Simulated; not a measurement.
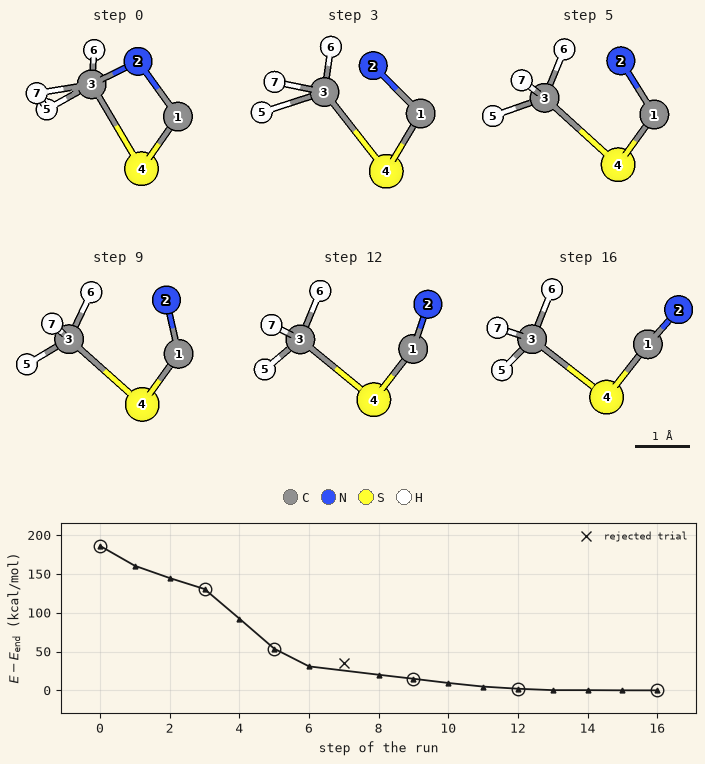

Frames of a relaxation of C₂H₃NS, marked on the history of the run. A ball-and-stick model, seen at a tilt.



Computed with RKS PBE-D4/def2-SVP. Settings: force threshold 0.03 eV/Å; at most 250 steps.

### Describe the path.

N2 moves most after the best rigid fit: 1.59 Å. Largest moves by element: N 1.59 Å, H 0.90 Å, C 0.77 Å, S 0.37 Å. Among the contacts that change: N2–C3 1.452 → 3.702 Å, H5–H7 0.831 → 1.809 Å, C1–C3 2.023 → 2.712 Å, N2–S4 2.402 → 2.873 Å. Bonds break, among them: N2–C3 (1.45 → 3.70 Å). Among the angles between lasting bonds that change: N2–C1–S4 103.9° → 177.3°, H5–C3–H7 45.4° → 109.7°, C1–S4–C3 68.3° → 100.3°. The energy falls by 186.2 kcal/mol in 15 accepted moves (16 points after the start). Largest force component: 5.3 eV/Å at the start, 0.012 eV/Å at the end. The line search rejected the trial step at point 7 of the run, counted from 0. The run took 20 s on 2 threads of Arm Neoverse V1, with other jobs on the host. From step 0 to 3: H5 moves most (0.48 Å), energy −55.6 kcal/mol. From step 3 to 5: N2 moves most (0.36 Å), energy −76.8 kcal/mol. From step 5 to 9: N2 moves most (0.38 Å), energy −38.8 kcal/mol. From step 9 to 12: N2 moves most (0.54 Å), energy −12.8 kcal/mol. From step 12 to 16: N2 moves most (0.29 Å), energy −2.08 kcal/mol.

```tsv
step	E − E(0), kcal/mol	largest force component, eV/Å	note
0	0.00	5.3014	
1	-25.67	2.2465	
2	-41.46	2.4033	
3	-55.61	5.6847	
4	-93.69	6.4610	
5	-132.40	3.0637	
6	-155.28	3.9773	
7	-151.07	7.8399	rejected
8	-166.05	2.1666	
9	-171.25	1.8355	
10	-176.65	2.0848	
11	-181.32	1.6413	
12	-184.09	1.1790	
13	-185.91	0.2051	
14	-185.92	0.3757	
15	-186.14	0.1310	
16	-186.17	0.0115
```
